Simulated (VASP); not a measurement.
```yaml
crystal:
  lattice:
    - [4.39126, 0.00000, 0.00000]
    - [0.00000, 4.39126, 0.00000]
    - [0.00000, 0.00000, 4.39126]
  atoms:
    - { symbol: Li, position: [0.00000, 0.00000, 0.00000] }
    - { symbol: Li, position: [0.50000, 0.50000, 0.00000] }
    - { symbol: Li, position: [0.50000, 0.00000, 0.50000] }
    - { symbol: Li, position: [0.00000, 0.50000, 0.50000] }
```

Space group Fm-3m; a generated structure, not necessarily the stable one.

Method: Kohn-Sham DFT of a periodic cell, PBE, VASP PAW PBE potentials, recommended in VASP 6.6.1.

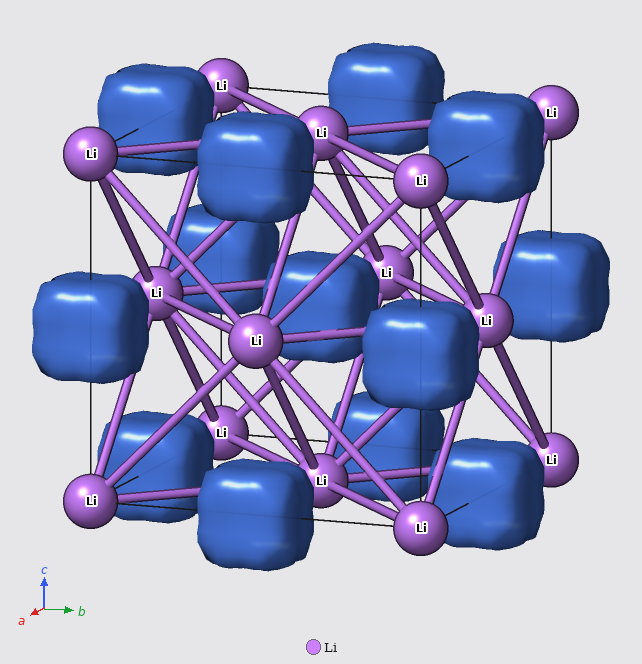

Li. Isosurface of the electron localisation function at 0.65 (blue), seen slightly off an axis. Only the valence region is drawn (cores and ρ < 0.01 e/Å³ removed). Sticks mark near contacts.

Identify the bonds, lone pairs and shells in this picture.

Answer. At this value the surface marks out four pockets between the atoms, centred on no nucleus (multi-centre or interstitial), counted in one cell of 4 atoms. Any copies at cell faces, edges or corners count once. There are no localised bonds or lone pairs at this value.

Values along the shortest contacts:
Li–Li (3.11 Å): the ELF reaches about 0.55 near the midpoint.

Run time: the PBE single point behind this took 9.4 s on one MPI rank of Intel Xeon Platinum 8559C (Emerald Rapids). The command was `mpirun -np 1 vasp_std > vasp.out`. The host was shared, so the time is rough.
